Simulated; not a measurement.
# EuTe2 (I4/mcm): magnetic orders compared

Which of a few magnetic orders of EuTe2 (I4/mcm) is lowest at one geometry?

Program: an electronic-structure code. Level of theory: DFT PBE, scalar-relativistic, plane waves, PAW. These are calculated values, not measurements.

1 further run of the same task is left out (it didn't finish). Runs told in other sessions of the task aren't counted.

### 1 The system as given

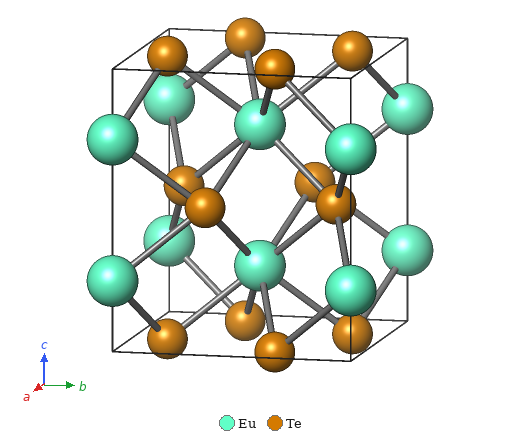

The starting structure, seen slightly off an axis (europium green, tellurium orange). Atoms on the faces are drawn again on the opposite ones. The cell drawn here is the conventional one.

Structure file:

```cif
data_structure
_symmetry_space_group_name_H-M 'I4/mcm'
_symmetry_Int_Tables_number 140
_cell_length_a 6.9547
_cell_length_b 6.9547
_cell_length_c 8.1490
_cell_angle_alpha 90.000
_cell_angle_beta 90.000
_cell_angle_gamma 90.000
_cell_volume 394.15
loop_
_atom_site_label
_atom_site_type_symbol
_atom_site_symmetry_multiplicity
_atom_site_Wyckoff_symbol
_atom_site_fract_x
_atom_site_fract_y
_atom_site_fract_z
_atom_site_occupancy
Eu1 Eu 4 a 0.00000 0.00000 0.75000 1
Te1 Te 8 h 0.14639 0.35361 0.00000 1
```

An earlier run at PBE left this cell at 32.846 Å³/atom and 0.00 GPa (8×8×8 mesh).

### 2 Antiferromagnetic, in the cell as typed

The input, input.yaml:

```yaml
crystal:
  lattice:
    - [-3.4773332554, 3.4773332554, 4.0745119828]
    - [3.4773332554, -3.4773332554, 4.0745119828]
    - [3.4773332554, 3.4773332554, -4.0745119828]
  atoms:
    - { symbol: Eu, position: [0.75, 0.75, 0.0], spin: 6.0 }
    - { symbol: Eu, position: [0.25, 0.25, 0.0], spin: -6.0 }
    - { symbol: Te, position: [0.3536108982, 0.1463891018, 0.5] }
    - { symbol: Te, position: [0.6463891018, 0.8536108982, 0.5] }
    - { symbol: Te, position: [0.1463891018, 0.6463891018, 0.7927782036] }
    - { symbol: Te, position: [0.8536108982, 0.3536108982, 0.2072217964] }
basis:
  ecutwfc: 420
  ecutrho_ratio: 4
kpoints:
  mp_grid: { grid: [8, 8, 8] }
hamiltonian:
  xc: pbe
scf:
  occupations: { method: gaussian, width: 0.05 }
  lower_state_search: "off"
output:
  forces: true
  stress: true
  eigenvalues: true
  populations: true
magnetization:
  spin_polarized: true
```

Run with:

```sh
$ dft run input.yaml --threads 4 --pin off --max-ram 10240MiB --backend cpu --events-out ev --progress --plain --runs-dir out
```

The program printed:

```text
Warning: RAYON_NUM_THREADS=4 ignored (pool sized by the plan → 4); use --threads N
Eu: projections on atomic orbitals take those of the free atom [Kr 4d10] 4f7 5s2 5p6 5d0 6s2, of charge +0.00 (hamiltonian.pseudopotentials.projection_atoms); the dataset's partial waves leave at most 1.0e-3 of an orbital's norm unspanned inside its sphere
Engine: dft, aarch64-unknown-linux-gnu
Pseudopotentials: kind: paw
Pseudopotential: Eu, paw, valence charge 17, recommended cutoff 420 eV (normal), Eu.paw
Pseudopotential: Te, paw, valence charge 16, recommended cutoff 420 eV (normal), Te.paw
Functional definition: PBE
  parameter kappa = 0.804
  parameter beta = 0.06672455060314922
  exchange = pbe_x(kappa = kappa, mu = beta*pi^2/3)
  correlation = pbe_c(beta = beta)
Crystal: 6 atoms, lattice volume = 197.073 Å³
Basis set: ecut = 420 eV, 3865 PW (Γ), exchange–correlation on 90×90×90 points (8 copies of the dense FFT grid, shifted against one another)
Bands: 66, of which v1, the nominal top of the filled ones, is band 49 counted from 1 (48 counted from 0)
Symmetry: 8 space group operations
Space group: I422 (ITA 97), of the structure as read, at distance tolerance 5.8e-5 Å
Magnetic group: BNS 140.549 (UNI 1209), of the structure as read, at distance tolerance 5.8e-5 Å
k-points: 59 of 512 (time reversal used)
Non-local potential: Eu, projectors of the file, l = 0: 3, l = 1: 2, l = 2: 2, l = 3: 3
Non-local potential: Te, projectors of the file, l = 0: 2, l = 1: 2, l = 2: 2, l = 3: 2
PAW form: soft (Blöchl's): semilocal exchange-correlation on the pseudo side does not see the compensation charge
PAW one-centre angular grid: Eu, 590 points (default); XC on 64 Gauss nodes
PAW one-centre angular grid: Te, 590 points (default); XC on 64 Gauss nodes
Initial density: superposition of atomic densities (chi_scale 0.1, normalization cell)
Starting moments: Σ|m| = 12 μB on 2 of 6 sites
Starting magnetic order: antiferromagnet; an inversion exchanges its spin sublattices: spin-degenerate at every k-point
Initial wavefunctions: pseudopotential atomic-orbital guess
Functional: x = pbe(κ = 0.804, μ = 0.2195149727645171), c = pbe(β = 0.06672455060314922)
SCF iter   1: F=—  HF=-45455.998147 eV  |F-HF|=—  |Δ(HF+E_count)|=         —  Δρ=1.99e-1 (↑1.99e-1 ↓1.99e-1)  dr2=8.76e0  dr2_m=7.00e1  M=0.000 μB ∫|m|=14.460 μB  β_m=1.00  ethr=3.10e-3  ⟨swp⟩=6.2  Hψ=29279  notcnv=0  defer=12
preconditioner: auto → Resta (q_TF=auto, 2.428 Å⁻¹)  ε∞=9.9  [insulator: Δε(μ)=0.183 eV  Ē_g=5.751 eV  σ=0.050 eV  W_gap=0.99  n_scr=50 (ndim 8)  ℏωp=17.1 eV  f_vac=0.000  D(μ)=0.01/eV (n_scr^D=0)  ε∞_Penn≈9.9]
spin=Collinear: Resta preconditioning applied to the charge; magnetization (m = ρ↑ − ρ↓) channel mixes plain (no charge-response kernel on spin).
SCF iter   2: F=—  HF=-45441.008281 eV  |F-HF|=—  |Δ(HF+E_count)|=    1.50e1  Δρ=2.74e-2 (↑2.74e-2 ↓2.74e-2)  dr2=1.26e0  dr2_m=1.13e0  M=0.000 μB ∫|m|=14.218 μB  β_m=1.00  ethr=3.10e-3  ⟨swp⟩=3.3  Hψ=21488  notcnv=0  defer=1496
preconditioner: auto → Kerker (q_TF=auto, 2.428 Å⁻¹)  [metal: Δε(μ)=0.023 eV  Ē_g=7.989 eV  σ=0.050 eV  W_gap=0.26  n_scr=50 (ndim 8)  ℏωp=18.3 eV  f_vac=0.000  D(μ)=0.34/eV (n_scr^D=0)]
spin=Collinear: Kerker preconditioning applied to the charge; magnetization (m = ρ↑ − ρ↓) channel mixes plain (no charge-response kernel on spin).
SCF iter   3: F=—  HF=-45446.098660 eV  |F-HF|=—  |Δ(HF+E_count)|=    5.09e0  Δρ=6.25e-3 (↑6.25e-3 ↓6.25e-3)  dr2=3.47e-1  dr2_m=1.09e-2  M=-0.000 μB ∫|m|=14.030 μB  β_m=0.30  ethr=1.29e-3  ⟨swp⟩=3.3  Hψ=9808  notcnv=0  defer=1474
SCF iter   4: F=—  HF=-45452.830347 eV  |F-HF|=—  |Δ(HF+E_count)|=    6.73e0  Δρ=5.03e-3 (↑5.03e-3 ↓5.03e-3)  dr2=4.13e-2  dr2_m=3.83e-2  M=0.000 μB ∫|m|=13.901 μB  β_m=0.30  ethr=3.54e-4  ⟨swp⟩=4.0  Hψ=13334  notcnv=0  defer=1474
SCF iter   5: F=—  HF=-45456.496757 eV  |F-HF|=—  |Δ(HF+E_count)|=    3.67e0  Δρ=4.38e-3 (↑4.38e-3 ↓4.38e-3)  dr2=7.11e-2  dr2_m=1.62e-2  M=-0.000 μB ∫|m|=13.987 μB  β_m=1.00  ethr=4.22e-5  ⟨swp⟩=3.5  Hψ=15969  notcnv=0  defer=1420
SCF iter   6: F=—  HF=-45458.247241 eV  |F-HF|=—  |Δ(HF+E_count)|=    1.75e0  Δρ=3.30e-2 (↑3.28e-2 ↓3.30e-2)  dr2=4.57e0  dr2_m=1.01e0  M=0.002 μB ∫|m|=13.081 μB  β_m=0.30  ethr=4.22e-5  ⟨swp⟩=4.2  Hψ=15520  notcnv=0  defer=1340
SCF iter   7: F=—  HF=-45458.831485 eV  |F-HF|=—  |Δ(HF+E_count)|=   5.84e-1  Δρ=4.16e-3 (↑4.10e-3 ↓4.16e-3)  dr2=8.16e-3  dr2_m=2.85e-2  M=-0.000 μB ∫|m|=13.902 μB  β_m=1.00  ethr=4.22e-5  ⟨swp⟩=3.5  Hψ=14953  notcnv=0  defer=1302
SCF iter   8: F=—  HF=-45459.141191 eV  |F-HF|=—  |Δ(HF+E_count)|=   3.10e-1  Δρ=1.01e-3 (↑1.01e-3 ↓8.53e-4)  dr2=4.86e-3  dr2_m=3.76e-4  M=0.001 μB ∫|m|=13.909 μB  β_m=1.00  ethr=8.32e-6  ⟨swp⟩=2.6  Hψ=14359  notcnv=0  defer=1294
SCF iter   9: F=—  HF=-45459.375597 eV  |F-HF|=—  |Δ(HF+E_count)|=   2.34e-1  Δρ=2.28e-3 (↑1.79e-3 ↓2.28e-3)  dr2=2.32e-2  dr2_m=2.67e-3  M=-0.003 μB ∫|m|=13.943 μB  β_m=1.00  ethr=4.96e-6  ⟨swp⟩=2.3  Hψ=12909  notcnv=0  defer=1294
SCF iter  10: F=—  HF=-45459.491103 eV  |F-HF|=—  |Δ(HF+E_count)|=   1.16e-1  Δρ=2.08e-3 (↑2.08e-3 ↓1.96e-3)  dr2=2.23e-2  dr2_m=2.66e-3  M=0.001 μB ∫|m|=13.944 μB  β_m=1.00  ethr=4.96e-6  ⟨swp⟩=2.4  Hψ=12475  notcnv=0  defer=1294
SCF iter  11: F=—  HF=-45459.540891 eV  |F-HF|=—  |Δ(HF+E_count)|=   4.98e-2  Δρ=3.99e-4 (↑3.99e-4 ↓3.60e-4)  dr2=1.03e-3  dr2_m=1.16e-4  M=0.001 μB ∫|m|=13.906 μB  β_m=0.30  ethr=4.96e-6  ⟨swp⟩=2.7  Hψ=13102  notcnv=0  defer=1304
Mixer restart at iter 11: flushing history
spin-set hold released at iteration 11 (site moments contracting): the magnetisation degrees of freedom join the quasi-Newton model from the next iteration; the mixer history was flushed
SCF iter  12: F=—  HF=-45459.562537 eV  |F-HF|=—  |Δ(HF+E_count)|=   2.16e-2  Δρ=5.34e-4 (↑5.34e-4 ↓4.36e-4)  dr2=1.08e-4  dr2_m=3.91e-4  M=-0.001 μB ∫|m|=13.895 μB  β_m=0.56  ethr=1.06e-6  ⟨swp⟩=2.2  Hψ=12240  notcnv=0  defer=1304
SCF iter  13: F=—  HF=-45459.586466 eV  |F-HF|=—  |Δ(HF+E_count)|=   2.39e-2  Δρ=2.83e-3 (↑2.83e-3 ↓1.51e-3)  dr2=2.35e-2  dr2_m=4.12e-3  M=0.006 μB ∫|m|=13.945 μB  β_m=0.39  ethr=1.10e-7  ⟨swp⟩=3.0  Hψ=18694  notcnv=0  defer=1304
SCF iter  14: F=—  HF=-45459.584543 eV  |F-HF|=—  |Δ(HF+E_count)|=   1.92e-3  Δρ=4.20e-4 (↑4.20e-4 ↓3.08e-4)  dr2=1.66e-4  dr2_m=2.01e-4  M=-0.001 μB ∫|m|=13.892 μB  β_m=0.69  ethr=1.10e-7  ⟨swp⟩=3.1  Hψ=14299  notcnv=0  defer=1304
SCF iter  15: F=—  HF=-45459.584607 eV  |F-HF|=—  |Δ(HF+E_count)|=   6.31e-5  Δρ=3.80e-4 (↑3.21e-4 ↓3.80e-4)  dr2=3.80e-4  dr2_m=1.35e-4  M=0.000 μB ∫|m|=13.889 μB  β_m=0.85  ethr=1.10e-7  ⟨swp⟩=2.2  Hψ=10982  notcnv=0  defer=1289
SCF iter  16: F=—  HF=-45459.584681 eV  |F-HF|=—  |Δ(HF+E_count)|=   7.45e-5  Δρ=5.81e-4 (↑5.03e-4 ↓5.81e-4)  dr2=1.26e-3  dr2_m=2.67e-4  M=-0.006 μB ∫|m|=13.897 μB  β_m=0.51  ethr=1.10e-7  ⟨swp⟩=2.0  Hψ=12268  notcnv=0  defer=1289  recentre
SCF iter  17: F=—  HF=-45459.584578 eV  |F-HF|=—  |Δ(HF+E_count)|=   1.03e-4  Δρ=3.43e-5 (↑3.43e-5 ↓1.45e-5)  dr2=2.28e-6  dr2_m=8.18e-7  M=0.000 μB ∫|m|=13.896 μB  β_m=0.76  ethr=1.10e-7  ⟨swp⟩=2.0  Hψ=12024  notcnv=0  defer=1289
SCF iter  18: F=—  HF=-45459.584648 eV  |F-HF|=—  |Δ(HF+E_count)|=   7.01e-5  Δρ=1.17e-5 (↑1.17e-5 ↓9.87e-6)  dr2=6.84e-7  dr2_m=1.01e-7  M=0.000 μB ∫|m|=13.896 μB  β_m=0.88  ethr=2.32e-9  ⟨swp⟩=2.0  Hψ=8619  notcnv=0  defer=1289
SCF iter  19: F=—  HF=-45459.584648 eV  |F-HF|=—  |Δ(HF+E_count)|=   1.36e-8  Δρ=6.07e-6 (↑2.79e-6 ↓6.07e-6)  dr2=1.75e-7  dr2_m=1.40e-8  M=-0.000 μB ∫|m|=13.896 μB  β_m=0.81  ethr=6.98e-10  ⟨swp⟩=1.5  Hψ=6920  notcnv=0  defer=1289
SCF iter  20: F=-45459.584648 eV  HF=-45459.584648 eV  |F-HF|=4.02e-8  |Δ(HF+E_count)|=   5.14e-9  Δρ=3.82e-6 (↑3.82e-6 ↓2.78e-6)  dr2=5.57e-8  dr2_m=8.22e-9  M=-0.000 μB ∫|m|=13.896 μB  ethr=1.02e-10  ⟨swp⟩=15.3  Hψ=47412  notcnv=0
SCF 1 converged in 20 iterations: F = -45459.584648 eV  dr2 = 5.57e-8
SCF converged after 20 iterations
Magnetization: -0.0000 μB (49.0000 up, 49.0000 down)
Absolute magnetization: 13.8979 μB (∫|ρ↑−ρ↓|, with the PAW one-centre terms)
Spin contamination: 6.9757 ħ² per cell (⟨S²⟩ above its minimum at these occupations)
Per-site moments (μB) at R_I (Å): [(6.785759176044276, 1.3826323242503455), (-6.785773800056786, 1.3826323242503458), (8.407727278941048e-7, 1.187829213367307), (8.407727283157772e-7, 1.187829213367307), (8.407727289442395e-7, 1.1878292133673072), (8.407727292751302e-7, 1.1878292133673072)]
Free energy (F): -45459.584648 eV
Harris-Foulkes:  -45459.584648 eV  (|F-HF|=4.02e-8)
Internal energy: -45459.582881 eV  (E = F + TS)
E sigma→0 (E₀):  -45459.583764 eV
Entropy (-TS):   -0.001767 eV (-0.294 meV/atom)
Fermi energy:    10.332677 eV
--- Per-component energies (eV) ---
  E_band       = -1012.409813
  E_kinetic    = 1427.718549
  E_local      = -8811.879268  (includes V_loc(G=0)·N_el)
  E_nonlocal   = -296.732451
  E_hartree    = 4728.840128
  E_xc         = -854.318092
  E_vxc        = -825.890895  (∫ρ·V_xc dr)
  E_paw        = -31424.628590  (= ΣΔE_a)
  E_vpaw       = -1963.315501  (= ΣTr[D̂ρ^β])
  E_aug_tail   = -0.000724  (compensation charges beyond the density's cutoff)
  E_ewald      = -10228.582433
  E_smearing   = -0.001767  (= −TS)
  E_closure    = -0.000000  (closes the sum)
  Σ components = -45459.584648   (vs F -45459.584648, Δ=0.00e0)
--- Forces (eV/Å), atoms counted from 1 ---
  atom   1  Eu    -0.00000000     0.00000000     0.00000000
  atom   2  Eu     0.00000000     0.00000000     0.00000000
  atom   3  Te     0.00641188    -0.00641188     0.00000000
  atom   4  Te    -0.00641188     0.00641188     0.00000000
  atom   5  Te     0.00641188     0.00641188     0.00000000
  atom   6  Te    -0.00641188    -0.00641188     0.00000000
  max |Σ_I F_I| component: 3.47e-18 eV/Å
--- Stress (GPa, compression-positive) ---
        0.025761       0.000000       0.000000
        0.000000       0.025761      -0.000000
        0.000000      -0.000000       0.035648
  P = ⅓ Tr σ = 0.0291 GPa (0.291 kbar)
--- Band table (eV; the first three rows and the last of 118) ---
  k-point 0 ↑: bands = ["-31.0887", "-28.0279", "-26.9045", "-26.9017", "-26.8209", "-26.8209", "-26.8084", "-26.8084", "-26.7958", "-26.7917", "-26.7908", "-26.7886", "-26.7631", "-26.7631", "-26.6176", "-26.6176", "-26.6144", "-26.6141", "-26.6105", "-26.6072", "-26.6055", "-26.6055", "-9.9019", "-9.8646", "-9.8646", "-7.6384", "-7.5969", "-7.5969", "-2.4468", "-1.1317", "-0.1172", "-0.1172", "5.4161", "6.5829", "6.7054", "6.7054", "7.0061", "7.2426", "8.1046", "8.1046", "8.2811", "9.4416", "10.0104", "10.0104", "10.0225", "10.0505", "10.0505", "10.0858", "10.0963", "10.9145", "11.9201", "11.9201", "12.7435", "13.2254", "13.2254", "13.3370", "13.5888", "14.2826", "14.4509", "14.5645", "14.5645", "14.5962", "14.6481", "14.6481", "14.6855", "14.7531"]
  k-point 1 ↑: bands = ["-31.0887", "-28.0278", "-26.9043", "-26.9020", "-26.8210", "-26.8207", "-26.8085", "-26.8084", "-26.7954", "-26.7920", "-26.7906", "-26.7887", "-26.7631", "-26.7631", "-26.6176", "-26.6175", "-26.6146", "-26.6142", "-26.6103", "-26.6075", "-26.6055", "-26.6055", "-9.9026", "-9.8658", "-9.8646", "-7.6396", "-7.5998", "-7.5969", "-2.3709", "-1.2379", "-0.1011", "-0.0766", "5.3431", "6.0928", "6.7144", "6.9292", "7.3046", "7.6172", "7.9383", "8.1383", "8.3693", "9.2656", "10.0071", "10.0110", "10.0205", "10.0362", "10.0495", "10.0910", "10.1007", "10.7562", "11.3874", "11.9578", "12.9376", "13.0993", "13.3026", "13.4073", "13.7966", "14.1390", "14.3908", "14.5607", "14.6102", "14.6115", "14.6340", "14.6714", "14.6861", "14.7201"]
  k-point 2 ↑: bands = ["-31.0886", "-28.0277", "-26.9039", "-26.9026", "-26.8213", "-26.8207", "-26.8083", "-26.8081", "-26.7947", "-26.7926", "-26.7904", "-26.7891", "-26.7630", "-26.7629", "-26.6176", "-26.6173", "-26.6149", "-26.6145", "-26.6098", "-26.6079", "-26.6055", "-26.6055", "-9.9043", "-9.8687", "-9.8646", "-7.6426", "-7.6063", "-7.5967", "-2.1615", "-1.4374", "-0.1024", "-0.0618", "5.3032", "6.1204", "6.7489", "6.7883", "7.4546", "7.5822", "8.1445", "8.2787", "8.6195", "8.8900", "9.9545", "10.0053", "10.0234", "10.0336", "10.0549", "10.0797", "10.1106", "10.2579", "11.1527", "11.8624", "12.9775", "13.1081", "13.2576", "13.4737", "13.9321", "14.2140", "14.4408", "14.5579", "14.6504", "14.6606", "14.6737", "14.6816", "14.7028", "14.7241"]
  k-point 58 ↓: bands = ["-31.0885", "-28.0269", "-26.9046", "-26.9021", "-26.8208", "-26.8208", "-26.8084", "-26.8084", "-26.7958", "-26.7912", "-26.7907", "-26.7888", "-26.7628", "-26.7628", "-26.6178", "-26.6178", "-26.6158", "-26.6144", "-26.6099", "-26.6073", "-26.6058", "-26.6058", "-9.9133", "-9.8709", "-9.8709", "-7.6593", "-7.6089", "-7.6089", "-1.9059", "-1.3180", "-0.0932", "-0.0932", "5.3741", "5.8143", "5.8201", "6.5259", "6.5259", "7.2789", "7.9947", "8.8512", "8.8512", "9.6850", "10.0160", "10.0160", "10.0331", "10.0331", "10.0354", "10.0835", "10.4674", "11.6480", "11.6480", "12.4523", "12.7347", "12.8440", "13.5098", "13.6778", "13.6778", "14.0890", "14.1813", "14.1813", "14.4695", "14.4762", "14.4762", "14.6988", "14.8932", "14.8932"]
--- Löwdin populations: 6 sites ---
  site symbol       q [e]    m [muB]
     0     Eu     16.9741     6.9319
     1     Eu     16.9741    -6.9319
     2     Te     15.9709     0.0000
     3     Te     15.9709     0.0000
     4     Te     15.9709     0.0000
     5     Te     15.9709     0.0000
  spilling = 0.001716 (of n_electrons = 98.000000)
```

Wall time 85 s (4 threads of Arm Neoverse V1, shared host); peak memory 1.3 GiB.

Result: volume 32.846 Å³/atom, pressure 0.03 GPa, metallic, spin moments in the atoms' spheres Eu 6.79, -6.79 μB.

At the start of this order, neighbours among magnetic atoms: 0 of 2 parallel, 0 of 4 parallel (shell by shell, nearest first).

(Continued in part 2 of 4.)
